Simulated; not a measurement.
## Geometry relaxation, with input and output: C$_{2}$H$_{6}$Al (charge +1)

The run: geometry relaxation of C$_{2}$H$_{6}$Al, charge +1. Method and program: PBE0/def2-SVP, RKS.

The geometry comes from this level: PBE0-D4/def2-TZVP. Figures and captions count atoms from 1; the log counts them from 0 in places.

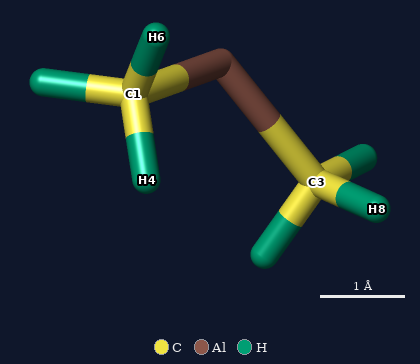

Fig. 1: The input geometry (stick view, seen at a tilt; atoms are numbered from 1 in the order of the input). Sticks mark near contacts.

Input:
```yaml
crystal:
  periodic: [false, false, false]
  atoms:
    - {symbol: C, position_ang: [-0.810700, 1.130600, -0.941500]}
    - {symbol: Al, position_ang: [0.731000, 0.705500, 0.211900]}
    - {symbol: C, position_ang: [0.877300, -1.111400, 0.957800]}
    - {symbol: H, position_ang: [-1.467800, 0.264500, -1.069000]}
    - {symbol: H, position_ang: [-0.481900, 1.460900, -1.931900]}
    - {symbol: H, position_ang: [-1.401500, 1.950000, -0.519700]}
    - {symbol: H, position_ang: [0.915300, -1.838200, 0.137400]}
    - {symbol: H, position_ang: [-0.021800, -1.337900, 1.543500]}
    - {symbol: H, position_ang: [1.748700, -1.270300, 1.594400]}
basis:
  gaussian:
    orbitals: def2-SVP
total_charge: 1
hamiltonian:
  xc: pbe0
relax: {}
```

Hardware: 1 thread of Arm Neoverse V1, 24 GiB of memory available, shared host.

Command:
```bash
dft run job.yaml --threads 1 --pin off --max-ram 3480MiB --events-out events.jsonl --progress --plain --runs-dir runs
```

Output:
```
The last accepted step is kept in runs//last_step.txt (removed where the run ends without a failure and the disk answers)
Functional definition: PBE0
  name "PBE0"
  parameter a = 0.25
  parameter kappa = 0.804
  parameter beta = 0.06672455060314922
  exchange = (1 - a)*pbe_x(kappa = kappa, mu = beta*pi^2/3) + a*exact_x
  correlation = pbe_c(beta = beta)
822 factors; integrals over basis functions are off by at most 3.1e-4 eV
mean field evaluation 1: about -8733.7641 eV, gradient 8.2e1 eV
mean field evaluation 2: about -8719.7342 eV, gradient 9.8e1 eV
mean field evaluation 4: about -8751.2798 eV, gradient 2.7e0 eV
mean field evaluation 8: about -8751.3018 eV, gradient 5.2e-2 eV
mean field -8751.30179451 eV, -321.6044091027 hartree, gradient 3.2e-5 eV, S^2 0.000000; 0 other end points of the search recorded, 0 dependent functions left out
the calculation of the forces begins
reference -8751.30182201 eV, -321.6044101133 hartree; 15, 15 occupied and 61, 61 virtual orbitals, 822 factors
relax step   1: F+E_penalty+E_count = -8751.30179451 eV  Δ(F+E_penalty+E_count) = +0.000e0 eV  max|allowed force component| = 1.917e0 eV/Å  Δτ_max = 0.0000 Å  (23 SCF iters, accepted)
these checks for a lower state are left out or cut short: starts, cluster_reference, orbital_swaps, neighbouring_geometries, increment
822 factors; integrals over basis functions are off by at most 3.0e-4 eV
mean field evaluation 16: about -8751.7810 eV, gradient 1.1e-1 eV
mean field -8751.78048463 eV, -321.6220006403 hartree, gradient 1.0e-5 eV, S^2 0.000000; 0 other end points of the search recorded, 0 dependent functions left out
the calculation of the forces begins
reference -8751.78051141 eV, -321.6220016242 hartree; 15, 15 occupied and 61, 61 virtual orbitals, 822 factors
relax step   2: F+E_penalty+E_count = -8751.78048463 eV  Δ(F+E_penalty+E_count) = -4.787e-1 eV  max|allowed force component| = 8.234e-1 eV/Å  Δτ_max = 0.1946 Å  (25 SCF iters, accepted)
these checks for a lower state are left out or cut short: starts, cluster_reference, orbital_swaps, neighbouring_geometries, increment
822 factors; integrals over basis functions are off by at most 2.9e-4 eV
mean field -8751.95601664 eV, -321.6284513225 hartree, gradient 8.5e-5 eV, S^2 0.000000; 0 other end points of the search recorded, 0 dependent functions left out
the calculation of the forces begins
reference -8751.95604330 eV, -321.6284523026 hartree; 15, 15 occupied and 61, 61 virtual orbitals, 822 factors
relax step   3: F+E_penalty+E_count = -8751.95601664 eV  Δ(F+E_penalty+E_count) = -1.755e-1 eV  max|allowed force component| = 2.633e-1 eV/Å  Δτ_max = 0.1940 Å  (22 SCF iters, accepted)
these checks for a lower state are left out or cut short: starts, cluster_reference, orbital_swaps, neighbouring_geometries, increment
822 factors; integrals over basis functions are off by at most 2.7e-4 eV
mean field evaluation 32: about -8752.0824 eV, gradient 1.8e-5 eV
mean field -8752.08240102 eV, -321.6330958630 hartree, gradient 1.8e-5 eV, S^2 0.000000; 0 other end points of the search recorded, 0 dependent functions left out
the calculation of the forces begins
reference -8752.08242784 eV, -321.6330968486 hartree; 15, 15 occupied and 61, 61 virtual orbitals, 822 factors
relax step   4: F+E_penalty+E_count = -8752.08240102 eV  Δ(F+E_penalty+E_count) = -1.264e-1 eV  max|allowed force component| = 2.145e-1 eV/Å  Δτ_max = 0.2000 Å  (24 SCF iters, accepted)
these checks for a lower state are left out or cut short: starts, cluster_reference, orbital_swaps, neighbouring_geometries, increment
822 factors; integrals over basis functions are off by at most 2.8e-4 eV
mean field -8752.15957207 eV, -321.6359318467 hartree, gradient 1.6e-5 eV, S^2 0.000000; 0 other end points of the search recorded, 0 dependent functions left out
the calculation of the forces begins
reference -8752.15959873 eV, -321.6359328264 hartree; 15, 15 occupied and 61, 61 virtual orbitals, 822 factors
relax step   5: F+E_penalty+E_count = -8752.15957207 eV  Δ(F+E_penalty+E_count) = -7.717e-2 eV  max|allowed force component| = 2.287e-1 eV/Å  Δτ_max = 0.2000 Å  (24 SCF iters, accepted)
these checks for a lower state are left out or cut short: starts, cluster_reference, orbital_swaps, neighbouring_geometries, increment
822 factors; integrals over basis functions are off by at most 3.1e-4 eV
mean field -8752.20263727 eV, -321.6375144636 hartree, gradient 1.4e-5 eV, S^2 0.000000; 0 other end points of the search recorded, 0 dependent functions left out
the calculation of the forces begins
reference -8752.20266400 eV, -321.6375154458 hartree; 15, 15 occupied and 61, 61 virtual orbitals, 822 factors
relax step   6: F+E_penalty+E_count = -8752.20263727 eV  Δ(F+E_penalty+E_count) = -4.307e-2 eV  max|allowed force component| = 3.424e-2 eV/Å  Δτ_max = 0.2000 Å  (24 SCF iters, accepted)
these checks for a lower state are left out or cut short: starts, cluster_reference, orbital_swaps, neighbouring_geometries, increment
822 factors; integrals over basis functions are off by at most 3.2e-4 eV
mean field -8752.20701611 eV, -321.6376753830 hartree, gradient 2.4e-5 eV, S^2 0.000000; 0 other end points of the search recorded, 0 dependent functions left out
the calculation of the forces begins
reference -8752.20704289 eV, -321.6376763673 hartree; 15, 15 occupied and 61, 61 virtual orbitals, 822 factors
relax step   7: F+E_penalty+E_count = -8752.20701611 eV  Δ(F+E_penalty+E_count) = -4.379e-3 eV  max|allowed force component| = 8.489e-3 eV/Å  Δτ_max = 0.0707 Å  (20 SCF iters, accepted)
these checks for a lower state are left out or cut short: starts, cluster_reference, orbital_swaps, neighbouring_geometries, increment
822 factors; integrals over basis functions are off by at most 3.2e-4 eV
mean field -8752.20724994 eV, -321.6376839762 hartree, gradient 1.9e-5 eV, S^2 0.000000; 0 other end points of the search recorded, 0 dependent functions left out
the calculation of the forces begins
reference -8752.20727673 eV, -321.6376849606 hartree; 15, 15 occupied and 61, 61 virtual orbitals, 822 factors
relax step   8: F+E_penalty+E_count = -8752.20724994 eV  Δ(F+E_penalty+E_count) = -2.338e-4 eV  max|allowed force component| = 7.324e-3 eV/Å  Δτ_max = 0.0201 Å  (21 SCF iters, accepted)
822 factors; integrals over basis functions are off by at most 3.2e-4 eV
mean field evaluation 64: about -8752.2109 eV, gradient 1.5e-1 eV
```

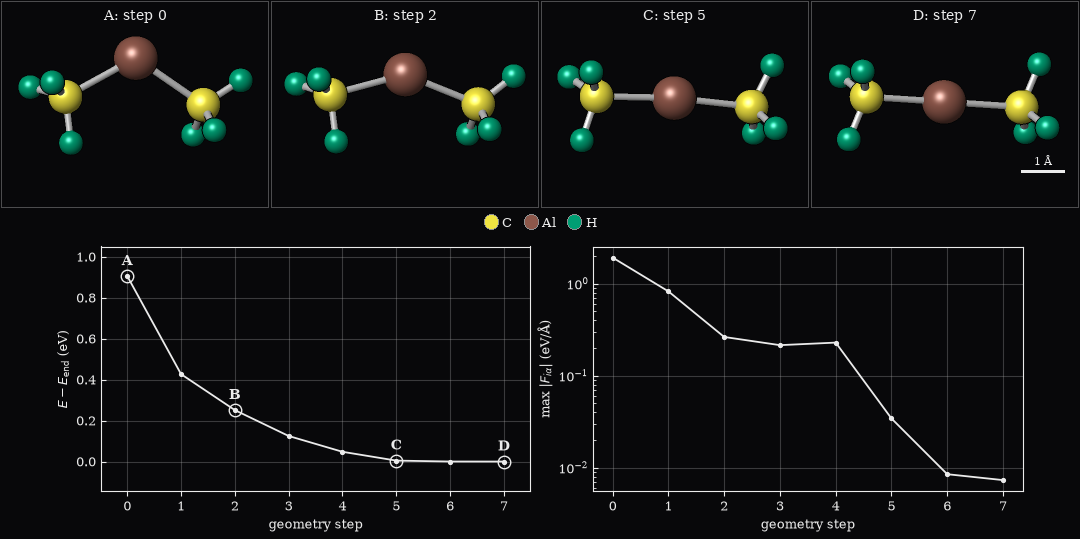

Fig. 2: Frames of the relaxation (ball-and-stick view, seen at a tilt) above the curves, on which the letters mark them (the first geometry is step 0 here and step 1 in the log).

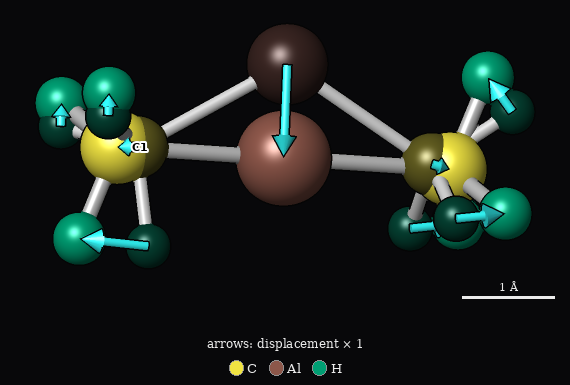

Fig. 3: Start (faint) and end (solid) with the displacements as teal arrows, at true length (ball-and-stick view, seen at a tilt). The two geometries are laid on each other by the best rigid fit. Al2 moves most after the best rigid fit: 1.03 Å. By element the largest moves are Al 1.03 Å, H 0.79 Å, C 0.22 Å. Among the contacts that change: Al2–C3 1.969 → 1.907 Å, C1–H4 1.095 → 1.103 Å, C3–H7 1.097 → 1.103 Å. Among the angles that change: C1–Al2–C3 118.6° → 180.0°, Al2–C3–H9 114.5° → 110.6°. Over 7 geometry steps the energy falls by 0.905 eV. Largest force component: 1.9 eV/Å at the start, 0.0073 eV/Å at the end. (Atoms are counted from 1 in the order of the input.)

```
mean field -8752.20724994 eV, -321.6376839762 hartree, gradient 1.9e-5 eV, S^2 0.000000; 1 other end points of the search recorded, 0 dependent functions left out
the calculation of the forces begins
reference -8752.20727673 eV, -321.6376849606 hartree; 15, 15 occupied and 61, 61 virtual orbitals, 822 factors
Total energy: -8752.20727673 eV, -321.6376849606 hartree
Atom 0 at    -0.928462     1.268844    -1.066738 Å, force    -0.005255    -0.003339    -0.002509 eV/Å
Atom 1 at     0.010002    -0.004931    -0.001857 Å, force    -0.001272    -0.002098    -0.000119 eV/Å
Atom 2 at     0.948083    -1.279137     1.062895 Å, force     0.004789     0.002031     0.002793 eV/Å
Atom 3 at    -1.834425     0.816498    -1.504845 Å, force     0.007324     0.000443     0.004660 eV/Å
Atom 4 at    -0.289631     1.632347    -1.889247 Å, force     0.002013    -0.001073    -0.000160 eV/Å
Atom 5 at    -1.233804     2.135045    -0.455832 Å, force     0.000360    -0.000023     0.002354 eV/Å
Atom 6 at     1.255847    -2.144257     0.451615 Å, force    -0.000091     0.002134    -0.003285 eV/Å
Atom 7 at     0.308490    -1.644933     1.883840 Å, force    -0.001991     0.003373    -0.000361 eV/Å
Atom 8 at     1.852500    -0.825777     1.503067 Å, force    -0.005877    -0.001448    -0.003372 eV/Å
Dipole moment:     0.000198     0.000214     0.000065 e Å
```

Trajectory as extended XYZ (Å, eV, eV/Å), 8 frames, from step=1 to step=8:
```
9
Properties=species:S:1:pos:R:3:forces:R:3 step=1 energy=-8751.30179
C    -0.8107    1.1306   -0.9415    0.8461   1.2626   0.1019
Al    0.7310    0.7055    0.2119   -1.8876  -1.9175  -0.5375
C     0.8773   -1.1114    0.9578    0.9747   0.6634   0.3901
H    -1.4678    0.2645   -1.0690    0.1972  -0.5675   0.3232
H    -0.4819    1.4609   -1.9319    0.0429   0.1119  -0.2734
H    -1.4015    1.9500   -0.5197   -0.1727   0.2293   0.0703
H     0.9153   -1.8382    0.1374    0.0962   0.1179  -0.4562
H    -0.0218   -1.3379    1.5435   -0.3117   0.3445   0.1510
H     1.7487   -1.2703    1.5944    0.2149  -0.2447   0.2305
9
Properties=species:S:1:pos:R:3:forces:R:3 step=2 energy=-8751.78048
C    -0.8299    1.2078   -0.9815    0.5694   0.1838   0.3071
Al    0.5969    0.5697    0.1736   -0.8193  -0.8234  -0.2368
C     0.9312   -1.1502    1.0064    0.1296   0.6220  -0.1415
H    -1.4340    0.2824   -1.0540   -0.0045   0.0473  -0.0205
H    -0.4958    1.5125   -1.9818    0.0117   0.0216  -0.0908
H    -1.4340    2.0114   -0.5401   -0.0647   0.0615   0.0249
H     0.9535   -1.8362    0.1410    0.0457  -0.0632   0.0154
H    -0.0008   -1.3252    1.5731    0.0160  -0.0449   0.0625
H     1.8015   -1.3186    1.6461    0.1162  -0.0046   0.0796
9
Properties=species:S:1:pos:R:3:forces:R:3 step=3 energy=-8751.95602
C    -0.8453    1.2465   -1.0051    0.1929  -0.0784   0.1524
Al    0.4612    0.4372    0.1330   -0.2633  -0.2408  -0.0848
C     0.9529   -1.1750    1.0291    0.0002   0.1915  -0.0677
H    -1.5072    0.3605   -1.1298   -0.0450   0.2424  -0.1149
H    -0.4663    1.5635   -1.9883   -0.0193   0.0013   0.0004
H    -1.4126    2.0656   -0.5380   -0.0100  -0.0024  -0.0186
H     1.0019   -1.9057    0.1973    0.0745  -0.0618   0.1619
H     0.0481   -1.3957    1.6302    0.1548  -0.1043   0.0461
H     1.8560   -1.2430    1.6544   -0.0848   0.0524  -0.0748
9
Properties=species:S:1:pos:R:3:forces:R:3 step=4 energy=-8752.08240
C    -0.8681    1.2711   -1.0284    0.0156  -0.0080   0.0107
Al    0.3304    0.3091    0.0936   -0.1591  -0.0793  -0.0748
C     0.9547   -1.2126    1.0433    0.0996  -0.0434   0.0822
H    -1.6187    0.4806   -1.2445   -0.0188   0.2145  -0.0878
H    -0.4265    1.6163   -1.9776   -0.0094  -0.0343   0.0401
H    -1.3713    2.1181   -0.5338    0.0184  -0.0474  -0.0044
H     1.0781   -2.0105    0.2846    0.0435   0.0172   0.1306
H     0.1245   -1.5032    1.7173    0.1381  -0.0332  -0.0071
H     1.8855   -1.1153    1.6283   -0.1278   0.0139  -0.0897
9
Properties=species:S:1:pos:R:3:forces:R:3 step=5 energy=-8752.15957
C    -0.8946    1.2895   -1.0521   -0.0727  -0.2287   0.0319
Al    0.1979    0.1804    0.0536   -0.0093  -0.0134  -0.0011
C     0.9660   -1.2477    1.0631   -0.0682   0.0317  -0.0519
H    -1.7196    0.6116   -1.3569    0.0347   0.1897  -0.0439
H    -0.3833    1.6455   -1.9601    0.0338   0.0015   0.0116
H    -1.3298    2.1485   -0.5176    0.0247   0.0072   0.0240
H     1.1512   -2.0807    0.3604    0.0420  -0.0063   0.0745
H     0.2012   -1.5772    1.7904    0.0832  -0.0276   0.0165
H     1.8996   -1.0164    1.6021   -0.0682   0.0458  -0.0617
9
Properties=species:S:1:pos:R:3:forces:R:3 step=6 energy=-8752.20264
C    -0.9205    1.2752   -1.0638   -0.0101   0.0037  -0.0084
Al    0.0733    0.0575    0.0168   -0.0323  -0.0342  -0.0087
C     0.9547   -1.2707    1.0642    0.0206   0.0004   0.0139
H    -1.8080    0.7544   -1.4654    0.0154   0.0272   0.0005
H    -0.3205    1.6419   -1.9137    0.0031  -0.0082   0.0176
H    -1.2649    2.1443   -0.4783    0.0136  -0.0133   0.0013
H     1.2240   -2.1306    0.4267    0.0076   0.0087   0.0075
H     0.2764   -1.6305    1.8572    0.0129   0.0061   0.0003
H     1.8739   -0.8877    1.5392   -0.0310   0.0097  -0.0239
9
Properties=species:S:1:pos:R:3:forces:R:3 step=7 energy=-8752.20702
C    -0.9264    1.2703   -1.0659   -0.0012  -0.0001  -0.0007
Al    0.0241    0.0088    0.0023   -0.0047  -0.0044  -0.0014
C     0.9496   -1.2771    1.0631   -0.0003  -0.0010   0.0001
H    -1.8281    0.8011   -1.4952    0.0011   0.0085  -0.0023
H    -0.2960    1.6343   -1.8947   -0.0016  -0.0011   0.0045
H    -1.2405    2.1371   -0.4603    0.0028  -0.0034  -0.0022
H     1.2482   -2.1407    0.4449    0.0021   0.0011   0.0059
H     0.3002   -1.6409    1.8775    0.0063  -0.0012  -0.0003
H     1.8575   -0.8392    1.5111   -0.0046   0.0016  -0.0036
9
Properties=species:S:1:pos:R:3:forces:R:3 step=8 energy=-8752.20725
C    -0.9285    1.2688   -1.0667   -0.0053  -0.0033  -0.0025
Al    0.0100   -0.0049   -0.0019   -0.0013  -0.0021  -0.0001
C     0.9481   -1.2791    1.0629    0.0048   0.0020   0.0028
H    -1.8344    0.8165   -1.5048    0.0073   0.0004   0.0047
H    -0.2896    1.6323   -1.8892    0.0020  -0.0011  -0.0002
H    -1.2338    2.1350   -0.4558    0.0004   0.0000   0.0024
H     1.2558   -2.1443    0.4516   -0.0001   0.0021  -0.0033
H     0.3085   -1.6449    1.8838   -0.0020   0.0034  -0.0004
H     1.8525   -0.8258    1.5031   -0.0059  -0.0014  -0.0034
```

Results in brief:

| quantity | value |
| --- | --- |
| outcome | converged |
| total energy | −321.637685 hartree |
| basis functions | 76 |
| largest force | 0.009 eV/Å |
| SCF solution under orbital rotations | stable |
| wall time | 20 s |
| peak memory | 0.16 GiB |
